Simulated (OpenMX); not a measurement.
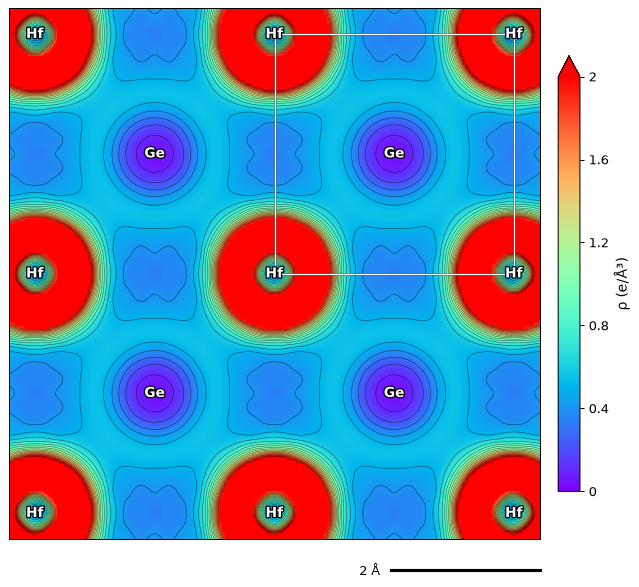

Figure. HfGe. Valence electron density on the (001) plane of the conventional cell.

Space group P4/mmm; a generated structure, not necessarily the stable one.

Theory: Kohn-Sham DFT of a periodic cell, PBE, OpenMX 2013 PBE set (OpenMX).

The density is the valence pseudo-density of a pseudopotential calculation; it isn't the true density close to the nuclei.

What do the fields say about this system?

The section cuts through Hf and Ge sites. Hf–Ge (2.28 Å): ρ at the midpoint is about 0.58 e/Å³. Hf–Hf (3.22 Å): ρ is about 0.34 e/Å³ halfway. Between the atoms the lowest density in this plane is 0.34 e/Å³.

The PBE band structure behind this (2 atoms in its input) took 18 min on one thread of Intel Xeon at 2.5 GHz (Skylake/Cascade Lake). Launch command: `openmx HfGe.dat -nt 1 > HfGe.std`. The host was shared, so the time is rough.
